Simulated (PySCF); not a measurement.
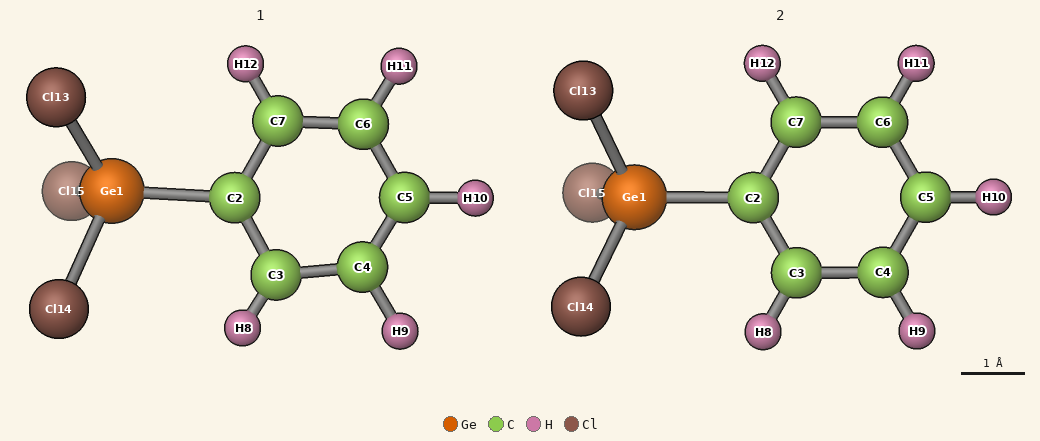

Two geometries of C$_{6}$H$_{5}$Cl$_{3}$Ge, drawn at one scale. One is the start of a relaxation, the other its converged end. Style: ball-and-stick. Shown face on.

These are results of PySCF 2.14.0, density-fitted response routines, PBE0-D3(BJ)/def2-SVP geometry optimisation, gas phase, not measurements. 

Which one is relaxed?

Answer. Structure 2 is the relaxed one. The start comes from GFN2-xTB. Its atoms were then displaced at random by about 0.03 Å. After 9 geometry steps the energy has fallen by 1.054 eV. The atom that moves furthest after the best rigid fit is Cl13 (0.16 Å). Largest moves by element: Cl 0.16 Å, Ge 0.11 Å, C 0.11 Å, H 0.08 Å. Among the contacts that change: Ge1–Cl13 2.021 → 2.143 Å, Ge1–Cl14 2.256 → 2.143 Å, C4–H9 1.197 → 1.092 Å, C4–C5 1.310 → 1.395 Å. Among the angles between lasting bonds that change: C4–C3–H8 126.8° → 120.0°, C2–C3–C4 112.9° → 119.7°, C2–Ge1–Cl13 116.4° → 110.5°.

Timing: the PBE0-D3(BJ)/def2-SVP geometry optimisation behind this (15 atoms in its input) took 1.7 min on 2 threads of AMD EPYC 9R45, with a peak memory of 1.2 GiB. The host was shared, so the time is rough.
